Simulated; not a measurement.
# ScI3 (model cell, started as ReO3 type): a soft mode frozen in

Wanted: the energy along a soft mode of ScI3 (model cell, started as ReO3 type) and the structure at the end.

Main program and level: unnamed code; DFT PBEsol, scalar-relativistic, plane waves, PAW.

The structure was built from a prototype and need not be the compound's stable phase.

## (1) Starting point

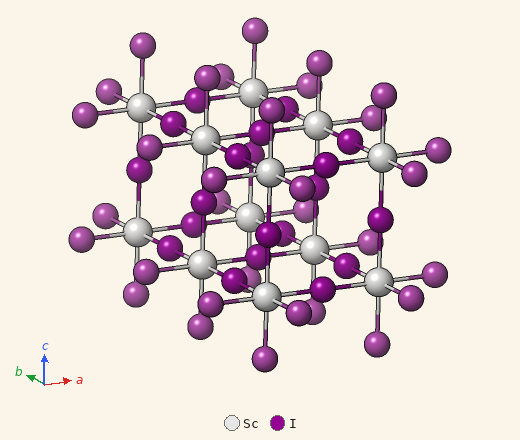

Start, viewed slightly off an axis; scandium white, iodine purple. 1×2×1 cells are drawn. Some periodic images of atoms are drawn too.

Structure file:

```cif
data_structure
_symmetry_space_group_name_H-M 'P 1'
_symmetry_Int_Tables_number 1
_cell_length_a 5.6763
_cell_length_b 5.6763
_cell_length_c 5.6763
_cell_angle_alpha 90.000
_cell_angle_beta 90.000
_cell_angle_gamma 90.000
_cell_volume 182.89
loop_
_atom_site_label
_atom_site_type_symbol
_atom_site_fract_x
_atom_site_fract_y
_atom_site_fract_z
_atom_site_occupancy
Sc1 Sc 0.00000 0.00000 0.00000 1
I2 I 0.50000 0.00000 0.00000 1
I3 I 0.00000 0.50000 0.00000 1
I4 I 0.00000 0.00000 0.50000 1
```

## (2) The dispersion

The cell comes from relaxations at this level that are not shown. Stability and thermal properties need the whole zone. Linear response on a 2×2×2 q mesh gives force constants as far as a supercell of that size would, and the tensors from the zone-centre run are typed in so that the long-range dipole term is interpolated apart.

input.yaml

```yaml
crystal:
  lattice:
    - [5.6762507146, 0.0, 0.0]
    - [0.0, 5.6762507146, 0.0]
    - [0.0, 0.0, 5.6762507146]
  atoms:
    - { symbol: Sc, position: [0.0, 0.0, 0.0] }
    - { symbol: I, position: [0.5, 0.0, 0.0] }
    - { symbol: I, position: [0.0, 0.5, 0.0] }
    - { symbol: I, position: [0.0, 0.0, 0.5] }
kpoints:
  mp_grid: { grid: [6, 6, 6] }
hamiltonian:
  xc: pbesol
scf:
  occupations: { method: fixed }
output:
  eigenvalues: true
phonons:
  method: dfpt
  qmesh: [2, 2, 2]
  temperatures: { t_max: 1000, t_step: 50 }
  qpath:
    path:
      - [[0.0, 0.0, 0.0], [0.0, 0.5, 0.0], [0.5, 0.5, 0.0], [0.0, 0.0, 0.0], [0.5, 0.5, 0.5], [0.0, 0.5, 0.0]]
      - [[0.5, 0.5, 0.5], [0.5, 0.5, 0.0]]
    npoints: 10
  non_analytic_term:
    high_frequency_dielectric_tensor: [[6.0054, 0.0, 0.0], [0.0, 6.0054, 0.0], [0.0, 0.0, 6.0054]]
    born_effective_charges:
      - { species: Sc, tensor: [[5.7424, 0.0, 0.0], [0.0, 5.7424, 0.0], [0.0, 0.0, 5.7424]] }
      - { species: I, tensor: [[-4.7165, 0.0, 0.0], [0.0, -0.5129, 0.0], [0.0, 0.0, -0.5129]] }
      - { species: I, tensor: [[-0.5129, 0.0, 0.0], [0.0, -4.7165, 0.0], [0.0, 0.0, -0.5129]] }
      - { species: I, tensor: [[-0.5129, 0.0, 0.0], [0.0, -0.5129, 0.0], [0.0, 0.0, -4.7165]] }
    source: "zone-centre run at this cell"
```

Started as:

```sh
$ dft run input.yaml --threads 4 --pin off --max-ram 7168MiB --backend cpu --events-out ev --progress --plain --runs-dir out
```

Numbers of over 12 decimals in the logs are rounded to 6 here.

What it wrote:

```text
Engine: dft, x86_64-unknown-linux-gnu
Pseudopotentials: kind: paw
Pseudopotential: Sc, paw, valence charge 11, recommended cutoff 420 eV (normal), Sc.paw
Pseudopotential: I, paw, valence charge 17, recommended cutoff 420 eV (normal), I.paw
Functional definition: PBEsol
  exchange = pbesol_x
  correlation = pbesol_c
Crystal: 4 atoms, lattice volume = 182.888 Å³
Basis set: ecut = 420 eV, 3575 PW (Γ), exchange–correlation on 80×80×80 points (8 copies of the dense FFT grid, shifted against one another)
Bands: 38, of which v1, the nominal top of the filled ones, is band 31 counted from 1 (30 counted from 0)
Symmetry: 48 space group operations
k-points: 20 of 216
Non-local potential: Sc, projectors of the file, l = 0: 3, l = 1: 2, l = 2: 3, l = 3: 1
Non-local potential: I, projectors of the file, l = 0: 2, l = 1: 2, l = 2: 2, l = 3: 2
PAW form: soft (Blöchl's): semilocal exchange-correlation on the pseudo side does not see the compensation charge
PAW frozen core: Sc, regenerated for the run's functional, and the local potential with it (the file was generated under x = pbe(κ = 0.804, μ = 0.219515), c = pbe(β = 0.066725))
PAW frozen core: I, regenerated for the run's functional, and the local potential with it (the file was generated under x = pbe(κ = 0.804, μ = 0.219515), c = pbe(β = 0.066725))
PAW one-centre angular grid: Sc, 590 points (default); XC on 64 Gauss nodes
PAW one-centre angular grid: I, 590 points (default); XC on 64 Gauss nodes
Initial density: superposition of atomic densities (neutral atoms: chi_scale 0, normalization atom), corrected by the library's trained network
Initial wavefunctions: pseudopotential atomic-orbital guess
Functional: x = pbesol(κ = 0.804, μ = 0.123457), c = pbesol(β = 0.046)
SCF iter   1: F=—  HF=-24412.445090 eV  |F-HF|=—  |Δ(HF+E_count)|=         —  Δρ=2.31e-3  dr2=1.51e-2  ethr=1.77e-3  ⟨swp⟩=5.0  Hψ=2727  notcnv=0  defer=78
preconditioner: auto → Resta (q_TF=auto, 2.278 Å⁻¹)  ε∞=4.0  [insulator: Δε(μ)=1.044 eV  Ē_g=7.728 eV  n_scr=32 (ndim 8)  ℏωp=13.5 eV  f_vac=0.269  ε∞_Penn≈4.0  vacuum switching on, ρ_ref=4.3e-3 e/Å³]
SCF iter   2: F=—  HF=-24412.441476 eV  |F-HF|=—  |Δ(HF+E_count)|=   3.61e-3  Δρ=1.36e-3  dr2=4.00e-3  ethr=2.43e-5  ⟨swp⟩=2.5  Hψ=1074  notcnv=0  defer=94
SCF iter   3: F=—  HF=-24412.441711 eV  |F-HF|=—  |Δ(HF+E_count)|=   2.35e-4  Δρ=4.79e-4  dr2=5.53e-4  ethr=6.46e-6  ⟨swp⟩=2.8  Hψ=1413  notcnv=0  defer=91
SCF iter   4: F=—  HF=-24412.441690 eV  |F-HF|=—  |Δ(HF+E_count)|=   2.03e-5  Δρ=1.61e-4  dr2=8.53e-5  ethr=8.91e-7  ⟨swp⟩=2.0  Hψ=1128  notcnv=0  defer=94
SCF iter   5: F=—  HF=-24412.441831 eV  |F-HF|=—  |Δ(HF+E_count)|=   1.41e-4  Δρ=1.17e-4  dr2=3.75e-5  ethr=1.38e-7  ⟨swp⟩=2.0  Hψ=1318  notcnv=0  defer=74
SCF iter   6: F=—  HF=-24412.441831 eV  |F-HF|=—  |Δ(HF+E_count)|=   1.52e-7  Δρ=2.80e-5  dr2=2.63e-6  ethr=6.05e-8  ⟨swp⟩=2.6  Hψ=1286  notcnv=0  defer=70
SCF iter   7: F=—  HF=-24412.441836 eV  |F-HF|=—  |Δ(HF+E_count)|=   5.05e-6  Δρ=5.30e-6  dr2=1.79e-7  ethr=4.25e-9  ⟨swp⟩=3.0  Hψ=1274  notcnv=0  defer=70
SCF iter   8: F=—  HF=-24412.441837 eV  |F-HF|=—  |Δ(HF+E_count)|=   2.42e-7  Δρ=2.22e-6  dr2=1.64e-8  ethr=2.89e-10  ⟨swp⟩=2.0  Hψ=950  notcnv=0  defer=70
SCF iter   9: F=—  HF=-24412.441837 eV  |F-HF|=—  |Δ(HF+E_count)|=   2.66e-9  Δρ=4.14e-7  dr2=3.35e-10  ethr=2.64e-11  ⟨swp⟩=2.2  Hψ=1141  notcnv=0  defer=70
SCF iter  10: F=-24412.441837 eV  HF=-24412.441837 eV  |F-HF|=7.28e-12  |Δ(HF+E_count)|=  5.09e-11  Δρ=3.51e-8  dr2=4.60e-12  ethr=1.00e-12  ⟨swp⟩=15.2  Hψ=5255  notcnv=0
SCF 1 converged in 10 iterations: F = -24412.441837 eV  dr2 = 4.60e-12
  greatest PAW one-centre occupation: 0.999 electrons in one spin orbital (limit 2), on the I atom at site 1 (counted from 0), in its partial waves of l = 2
NSCF: frozen V_eff on 20 k-points
NSCF: frozen V_eff on 64 k-points
DFPT response loops at q = (0, 0, 0) (fractional): preconditioner auto → none (the input reference at scf.mixing.eps_inf says where Resta's filter doesn't serve); β = 0.50; Broyden in place of MSR1
NSCF: frozen V_eff on 128 k-points
DFPT response loops at q = (0, 0, -0.5) (fractional): mixed as the last ones told, above
NSCF: frozen V_eff on 128 k-points
DFPT response loops at q = (0, -0.5, -0.5) (fractional): mixed as the last ones told, above
NSCF: frozen V_eff on 128 k-points
DFPT response loops at q = (-0.5, -0.5, -0.5) (fractional): mixed as the last ones told, above
SCF converged after 10 iterations
Free energy (F): -24412.441837 eV
Harris-Foulkes:  -24412.441837 eV  (|F-HF|=7.28e-12)
Internal energy: -24412.441837 eV  (E = F + TS)
E sigma→0 (E₀):  -24412.441837 eV
Fermi energy:    3.370011 eV
--- Per-component energies (eV) ---
  E_band       = -1490.700212
  E_kinetic    = 828.260916
  E_local      = -8663.255306  (includes V_loc(G=0)·N_el)
  E_nonlocal   = -183.069294
  E_hartree    = 4204.737087
  E_xc         = -484.250295
  E_vxc        = -513.059038  (∫ρ·V_xc dr)
  E_paw        = -15142.815796  (= ΣΔE_a)
  E_vpaw       = -1369.051835  (= ΣTr[D̂ρ^β])
  E_aug_tail   = 0.000087  (compensation charges beyond the density's cutoff)
  E_ewald      = -4973.414686
  E_core_change = 1.365451  (= ΣΔE_core)
  E_smearing   = -0.000000  (= −TS)
  E_closure    = -0.000000  (closes the sum)
  Σ components = -24412.441837   (vs F -24412.441837, Δ=0.00e0)
--- Band table (eV; the first three rows and the last of 20) ---
  k-point 0: bands = [... 27 lower, 2.4247, 2.7970, 2.7970, 2.7970, 4.4623, 4.4623, 4.4623, 5.2475, ... 3 higher]
  k-point 1: bands = [... 27 lower, 2.3735, 2.3807, 2.7022, 2.7022, 4.4665, 4.7774, 4.7774, 5.2482, ... 3 higher]
  k-point 2: bands = [... 27 lower, 1.8362, 2.2758, 2.6627, 2.6627, 4.4750, 5.2495, 5.2871, 5.2871, ... 3 higher]
  k-point 19: bands = [... 27 lower, 0.6036, 3.3700, 3.3700, 3.3700, 5.7361, 5.7361, 5.7361, 8.0551, ... 3 higher]
--- Phonons (Γ-DFPT): 3 representative perturbations + reference (Σ response iterations 9) ---
  ASR residual: 9.745e-5 → 0.000e0 eV/Å²; symmetrization residual: 1.864e-5 eV/Å²
  ASR residual per site (eV/Å²): 9.74e-5 3.97e-5 3.97e-5 3.97e-5
  Γ frequencies (cm⁻¹): 0.00 0.00 0.00 31.49 31.49 31.49 38.71 38.71 38.71 138.35 138.35 138.35
--- Phonons (arbitrary-q DFPT): 4 irreducible q on the 2×2×2 mesh ---
  q = [0.0000, 0.0000, 0.0000] (star 1, of the zone-centre solve; hermiticity 7.69e-6, symmetrization 3.06e-11): -0.00 -0.00 0.00 31.49 31.49 31.49 38.71 38.71 38.71 138.35 138.35 138.35
  q = [0.0000, 0.0000, -0.5000] (star 3, 7 solved perturbations in 400 linear systems a pass and spin channel, the states on 64 of 216 k-point pairs; hermiticity 4.61e-6, symmetrization 7.61e-12): 23.28 23.28 34.30 41.31 41.31 42.41 47.00 47.00 138.68 138.68 141.35 208.01
  q = [0.0000, -0.5000, -0.5000] (star 3, 7 solved perturbations in 400 linear systems a pass and spin channel, the states on 64 of 216 k-point pairs; hermiticity 5.87e-6, symmetrization 6.11e-12): -29.69 38.69 38.69 41.25 41.25 54.54 61.89 97.15 139.23 150.50 214.35 214.35
  q = [-0.5000, -0.5000, -0.5000] (star 1, 3 solved perturbations in 144 linear systems a pass and spin channel, the states on 64 of 216 k-point pairs; hermiticity 6.08e-13, symmetrization 1.61e-11): -29.66 -29.66 -29.66 61.79 61.79 61.79 90.79 90.79 158.56 222.02 222.02 222.02
  sum rule: each row above includes the acoustic sum rule's correction from the zone centre's row sums; it moved no ω² by more than (0.77 cm⁻¹)²
  mesh force constants: q→R imaginary residual 3.51e-46; ASR residual 9.745e-5 → 0.000e0 eV/Å²; symmetrization residual 9.770e-15 eV/Å²
  interpolated dispersion: 63 rows × 12 modes
  density of states and harmonic sums: on the 12×12×12 q-mesh, interpolated from the force constants of a 2×2×2 supercell (with the dipole–dipole term of supplied tensors)
  largest difference from the sums on the solved wave vectors: F 3.32e-2 eV, S 4.93e-5 and C_V 1.59e-5 eV/K
  zero-point energy: 0.063168 eV/cell   skipped modes (ω ≤ 0): 84, of them read as no rigid motion or as one in doubt: 81 (9.375e-1 modes/cell left out, lowest -29.69 cm⁻¹)   left out of the sums: 7.83e-2 of the cell's modes: C_V's classical limit lies that fraction below 3 k_B per atom; for a crystal, a wire or a layer, F and S can be off by more, and a phonons.interpolated_qmesh denser along its periods is the remedy for the sampling
```

The job ended after 93 s (4 threads of Intel Xeon 6975P-C (Granite Rapids), shared host; peak memory 1.5 GiB; 5.9 min of CPU time).

This step gave:

* gap on the k-mesh: 1.092 eV
* volume per atom: 45.72 Å³
* sum-rule residual before enforcement: 9.74e-5 eV/Å²
* lowest frequency on the path: -29.69 cm⁻¹
* point group: m-3m
* highest frequency on the path or at a solved wavevector: 238.8 cm⁻¹
* highest optical mode at the zone centre (no LO-TO term): 138.3 cm⁻¹
* lowest optical zone-centre mode: 31.49 cm⁻¹
* lowest mode on the q mesh (acoustic modes at Γ apart): -29.69 cm⁻¹

Frequencies (cm⁻¹) solved at each irreducible wavevector; negative means imaginary. Frequencies by wavevector, by row:

```tsv
q in reciprocal lattice units	star	mode 1	mode 2	mode 3	mode 4	mode 10	mode 11	mode 12
0 0 0	1	0	0	0	31.5	138.3	138.3	138.3
0 0 -0.5	3	23.3	23.3	34.3	41.3	138.7	141.3	208
0 -0.5 -0.5	3	-29.7	38.7	38.7	41.2	150.5	214.3	214.3
-0.5 -0.5 -0.5	1	-29.7	-29.7	-29.7	61.8	222	222	222
```

Interpolated from a 2×2×2 q mesh, with the LO-TO term (at Γ the limit along the path; where Γ stands inside the path, tables give the limit on arrival). The phonon branches at the labelled points (cm⁻¹):

```tsv
point	branch 1	branch 2	branch 3	branch 4	branch 9	branch 10	branch 11	branch 12
Γ	0	0	0	32	67	138	138	239
X	23	23	34	41	139	139	141	208
M	-30	39	39	41	139	150	214	214
Γ	0	0	0	32	67	138	138	239
R	-30	-30	-30	62	159	222	222	222
X	23	23	34	41	139	139	141	208
jump to R	-30	-30	-30	62	159	222	222	222
M	-30	39	39	41	139	150	214	214
```

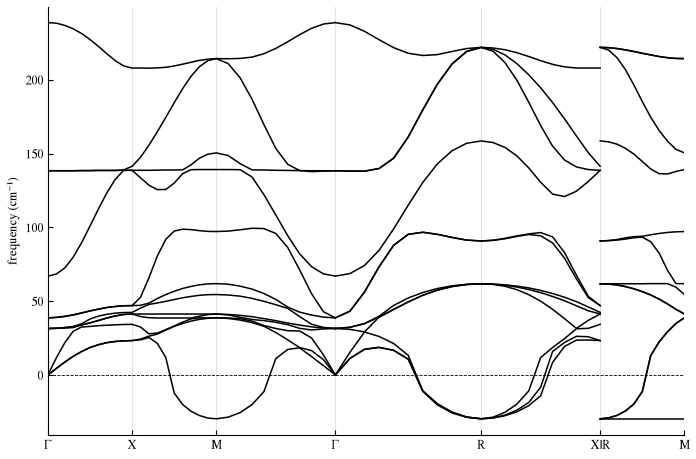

Phonon branches along the path.

Symmetry leaves 4 wavevectors to solve. The lowest mode among them, the acoustic zeros apart, lies at q = (0, -0.5, -0.5) and is imaginary, 29.7i cm⁻¹, so the energy falls along it.

## (3) The mode frozen in, largest atomic shift 0 Å

The mode followed lies at q = (-0.5, -0.5, -0.5) with frequency 29.7i cm⁻¹ and is 3-fold degenerate, the softest among the wavevectors solved. At small amplitude the distorted cell has space group no. 140 by a symmetry search on the positions. The undistorted cell that holds it gives the zero of energy on the same k mesh.

System of this step: ScI3 (model cell, started as ReO3 type). It takes space group Pm-3m (No. 221, cubic). The conventional cell has a = 5.676 Å, b = 5.676 Å, c = 5.676 Å, α = 90.00°, β = 90.00°, γ = 90.00°. Nearest to Sc lie 6 I at 2.84 Å. I has 2 Sc at 2.84 Å nearest. Farther neighbours and most contacts between anions are not listed.

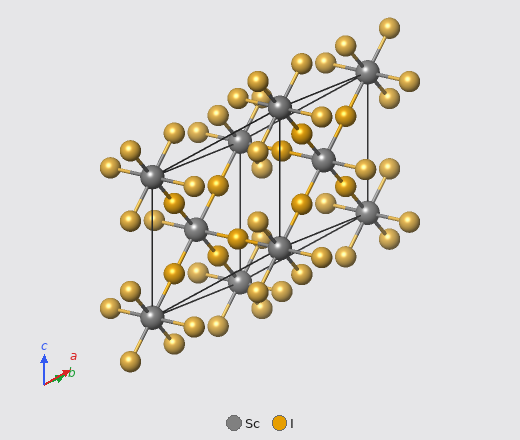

The cell of this step (scandium grey, iodine orange). Some periodic images of atoms are drawn too.

input.yaml

```yaml
crystal:
  lattice:
    - [5.6762507146, 5.6762507146, 0.0]
    - [5.6762507146, 0.0, 5.6762507146]
    - [5.6762507146, 0.0, -5.6762507146]
  atoms:
    - { symbol: Sc, position: [0.0, 0.5, 0.5] }
    - { symbol: Sc, position: [0.0, 0.0, 0.0] }
    - { symbol: I, position: [0.0, 0.25, 0.25] }
    - { symbol: I, position: [0.0, 0.75, 0.75] }
    - { symbol: I, position: [0.5, 0.25, 0.25] }
    - { symbol: I, position: [0.5, 0.75, 0.75] }
    - { symbol: I, position: [0.0, 0.25, 0.75] }
    - { symbol: I, position: [0.0, 0.75, 0.25] }
kpoints:
  mp_grid: { grid: [6, 6, 6] }
hamiltonian:
  xc: pbesol
scf:
  occupations: { method: gaussian, width: 0.02 }
output:
  forces: true
  stress: true
  eigenvalues: true
```

What it wrote:

```text
[...]
Crystal: 8 atoms, lattice volume = 365.776 Å³
Basis set: ecut = 420 eV, 7119 PW (Γ), exchange–correlation on 108×108×108 points (8 copies of the dense FFT grid, shifted against one another)
Bands: 75, of which v1, the nominal top of the filled ones, is band 62 counted from 1 (61 counted from 0)
Symmetry: 96 space group operations
[...]
k-points: 16 of 216
[...]
k-point 0: bands = [... 58 lower, 2.7970, 3.3700, 3.3700, 3.3700, 4.4626, 4.4626, 4.4626, 5.2479, ... 6 higher]
  k-point 1: bands = [... 58 lower, 2.7078, 3.2410, 3.2410, 3.2929, 4.6132, 4.6314, 4.6314, 5.4097, ... 6 higher]
  k-point 2: bands = [... 58 lower, 2.6418, 2.9588, 2.9588, 3.0952, 4.8832, 4.9577, 4.9577, 5.4409, ... 6 higher]
  k-point 15: bands = [... 58 lower, 2.3761, 2.4064, 2.6115, 3.1496, 4.7898, 5.2929, 5.3863, 5.4390, ... 6 higher]
[key lines of the parts left out:]
SCF converged after 8 iterations
Free energy (F): -48824.883920 eV
Fermi energy:    3.916306 eV
P = ⅓ Tr σ = 0.0006 GPa (0.006 kbar)
```

Run time: 2.8 s. Hardware: 4 threads; peak memory 1.1 GiB.

This step gave:

```
pressure                         : 5.55e-4 GPa
gap on the k-mesh                : 1.093 eV
energy from the undistorted cell : 0 meV/atom
```

At this level the gap is 1.09 eV on the k-mesh of the self-consistent run, which can miss the band edges.

## (4) The mode frozen in, largest atomic shift 0.6 Å

The atoms are moved along the unstable eigenvector, the largest shift by 0.6 Å, with the cell fixed.

input.yaml, the sections that differ from step 3:

```yaml
crystal:
  lattice:
    - [5.6762507146, 5.6762507146, 0.0]
    - [5.6762507146, 0.0, 5.6762507146]
    - [5.6762507146, 0.0, -5.6762507146]
  atoms:
    - { symbol: Sc, position: [0.0, 0.5, 0.5] }
    - { symbol: Sc, position: [0.0, 0.0, 0.0] }
    - { symbol: I, position: [0.0, 0.25, 0.25] }
    - { symbol: I, position: [0.0, 0.75, 0.75] }
    - { symbol: I, position: [0.5, 0.1971482119, 0.3028517881] }
    - { symbol: I, position: [0.5, 0.8028517881, 0.6971482119] }
    - { symbol: I, position: [-0.1057035762, 0.3028517881, 0.8028517881] }
    - { symbol: I, position: [0.1057035762, 0.6971482119, 0.1971482119] }
# kpoints, hamiltonian, scf, output: as in step 3
```

What it wrote:

```text
[...]
Crystal: 8 atoms, lattice volume = 365.776 Å³
Basis set: ecut = 420 eV, 7119 PW (Γ), exchange–correlation on 108×108×108 points (8 copies of the dense FFT grid, shifted against one another)
Bands: 75, of which v1, the nominal top of the filled ones, is band 62 counted from 1 (61 counted from 0)
Symmetry: 16 space group operations
[...]
k-points: 30 of 216
[...]
k-point 0: bands = [... 58 lower, 2.8659, 2.8659, 3.2665, 3.2665, 4.5416, 4.5416, 4.5788, 5.0587, ... 6 higher]
  k-point 1: bands = [... 58 lower, 2.7775, 2.7857, 3.1832, 3.2156, 4.6600, 4.6614, 4.7068, 5.1761, ... 6 higher]
  k-point 2: bands = [... 58 lower, 2.6872, 2.8019, 2.9640, 3.0271, 4.9004, 4.9258, 4.9546, 5.3233, ... 6 higher]
  k-point 29: bands = [... 58 lower, 2.2923, 2.7320, 2.7859, 2.7859, 4.5880, 5.0574, 5.3270, 5.3270, ... 6 higher]
[key lines of the parts left out:]
SCF converged after 8 iterations
Free energy (F): -48825.057972 eV
Fermi energy:    3.902309 eV
P = ⅓ Tr σ = -1.1006 GPa (-11.006 kbar)
```

Elapsed: 5.3 s, on 4 threads; peak memory 1.3 GiB; 20 s of CPU time.

This step gave:

```
pressure                         : -1.101 GPa
gap on the k-mesh                : 1.197 eV
energy from the undistorted cell : -21.76 meV/atom
```

The energy, extrapolated to zero smearing, is -21.76 meV/atom against the undistorted cell.

The run ends at a pressure of -1.10 GPa, with forces up to 0.051 eV/Å.

## (5) Energy along the mode, all amplitudes (two of the runs are shown above)

An imaginary frequency means negative curvature, so the energy should fall and then rise again as anharmonic terms take over.

Numbers from this step:

| Quantity | Value |
| --- | --- |
| depth at the lowest point sampled | 21.76 meV/atom |
| largest atomic shift at that point | 0.6 Å |

Table of energy from the parent by largest atomic shift:

```tsv
largest atomic shift (Å)	energy from the parent (meV/atom)
0.000	0
0.040	-0.164
0.080	-0.651
0.140	-1.96
0.220	-4.67
0.320	-9.2
0.450	-15.8
0.600	-21.8
```

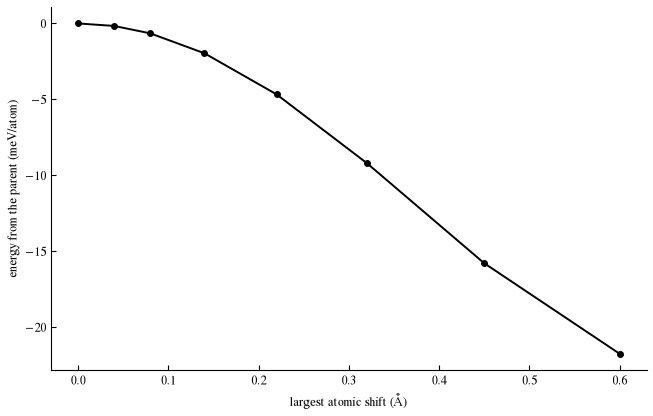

Energy from the parent, plotted against largest atomic shift.

Displacement at unit largest shift by atom:

```tsv
atom	x (Å)	y (Å)	z (Å)	size
Sc1	0.00	0.00	0.00	0.00
Sc2	0.00	0.00	0.00	0.00
I3	0.00	0.00	0.00	0.00
I4	0.00	0.00	0.00	0.00
I5	0.00	0.00	-1.00	1.00
I6	0.00	0.00	1.00	1.00
I7	0.00	-1.00	0.00	1.00
I8	0.00	1.00	0.00	1.00
```

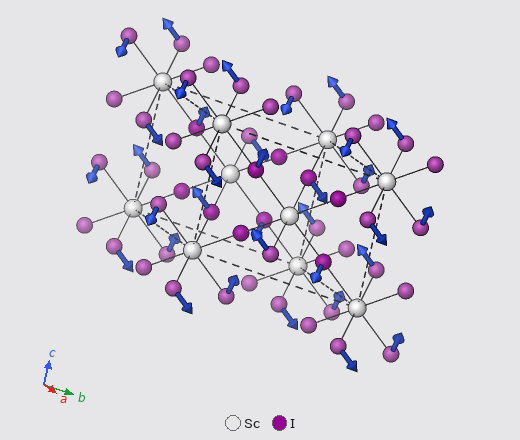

Displacement at unit largest shift as arrows, the longest 1 Å. Some periodic images of atoms are drawn too.

The lowest of the steps tried is the last one, at 0.6 Å, 21.8 meV/atom below the parent; the bottom of the well need not coincide with a step.

[end of part 1 of 3]

[Logs are printed without paths, hosts, clocks, repeated set-up lines and the standing remarks that a program may print on its own settings, such as how far it seeks lower states.]

[Hosts, paths, dates, database ids (printed as entryN), source tags and the programs' standing remarks are cut or masked in the printed files.]
